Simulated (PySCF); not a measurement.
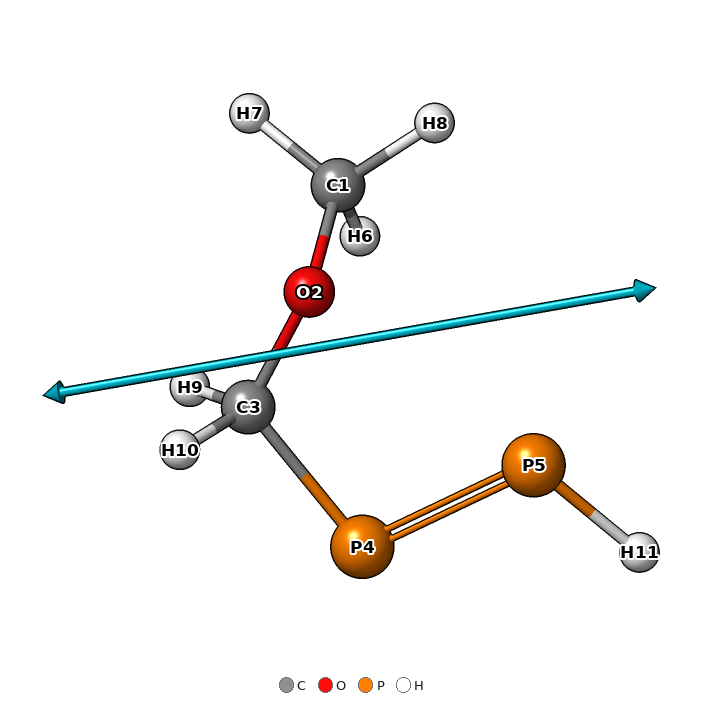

The double arrow shows the direction of the transition dipole to excited singlet state 3 (its length means nothing). Geometry: a distorted geometry made from a computed GFN2-xTB structure, not a minimum. Method: TDDFT PBE0/def2-SVPD, vertical, gas phase, core orbitals frozen in the response (PySCF 2.14.0).

Question. Give its energy, strength and character.

Answer. 4.17 eV (297 nm), oscillator strength 0.084, mainly HOMO−1 → LUMO (weight 0.79); transition dipole 2.30 D.

Cost: the TDDFT PBE0/def2-SVPD run behind this (11 atoms in its input) took 17 s (wall time) on one thread of Arm Neoverse V1, with a peak memory of 0.72 GiB. The host was shared, so the time is rough.
